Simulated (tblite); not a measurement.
# Frequency calculation of CH5B (charge +1)

- system: CH5B, charge +1, multiplicity 2
- method: GFN2-xTB harmonic vibrations, gas phase (tblite 0.8.0)

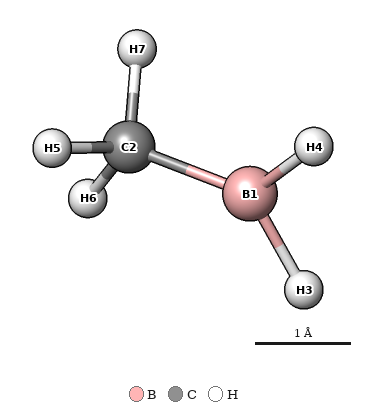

Figure 1. The structure (ball-and-stick view, seen at a tilt; atoms are numbered from 1 in the order of the input).

## Input file
```
{"job": {"kind": "ir", "xc": "GFN2-xTB", "basis": "xTB"}, "charge": 1, "multiplicity": 2}
B      0.832147     0.100371     0.011641
C     -0.648782    -0.090651    -0.018797
H      1.661865    -0.747296    -0.019932
H      1.456460     1.105018     0.089554
H     -1.090846     0.190421     0.950412
H     -1.056610    -1.098760    -0.208625
H     -1.135363     0.518051    -0.798792
```

The first line tells a small driver script what to run in tblite; the rest is the geometry in Å.

Machine: 1 CPU thread, shared host.

Command:
```bash
OMP_NUM_THREADS=1 python <driver script> task.json out
```

## The program's output
```
mode    cm-1     km/mol
  1      76.2      0.54
  2     450.8     36.36
  3     519.7     71.76
  4     575.8     79.67
  5     740.0     99.69
  6     921.5    246.90
  7    1110.8     63.69
  8    1197.8     66.52
  9    1236.7     51.18
 10    1327.4    246.55
 11    2387.1    163.19
 12    2455.8     42.12
 13    2818.9     83.74
 14    2869.1     61.47
 15    2895.1    100.00
ZPE 129.094  H(298)-E 143.318  G(298)-E 65.237 kJ/mol  S 261.88 J/(mol K)
```

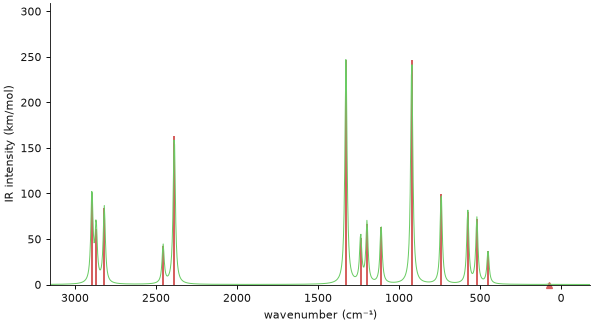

Figure 2. Harmonic infrared spectrum, unscaled: sticks (degenerate modes added up, dark ones marked on the axis) with a Lorentzian envelope of 16 cm⁻¹ full width, scaled to the tallest stick. 15 modes from 76 to 2895 cm⁻¹, none imaginary. The strongest line is at 922 cm⁻¹ (247 km/mol). All modes, in cm⁻¹ (km/mol): 76 (0.5), 451 (36), 520 (72), 576 (80), 740 (100), 922 (247), 1111 (64), 1198 (67), 1237 (51), 1327 (247), 2387 (163), 2456 (42), 2819 (84), 2869 (61), 2895 (100).

## Results in brief

- outcome: converged
- total energy: −146.0420 eV
- zero-point energy: 30.8540 kcal/mol
- peak memory: 0.31 GiB

Time and hardware: the GFN2-xTB harmonic vibrations run behind this (7 atoms in its input) took 0.08 s (wall time) on one thread of Arm Neoverse V1. The machine was shared with other jobs.
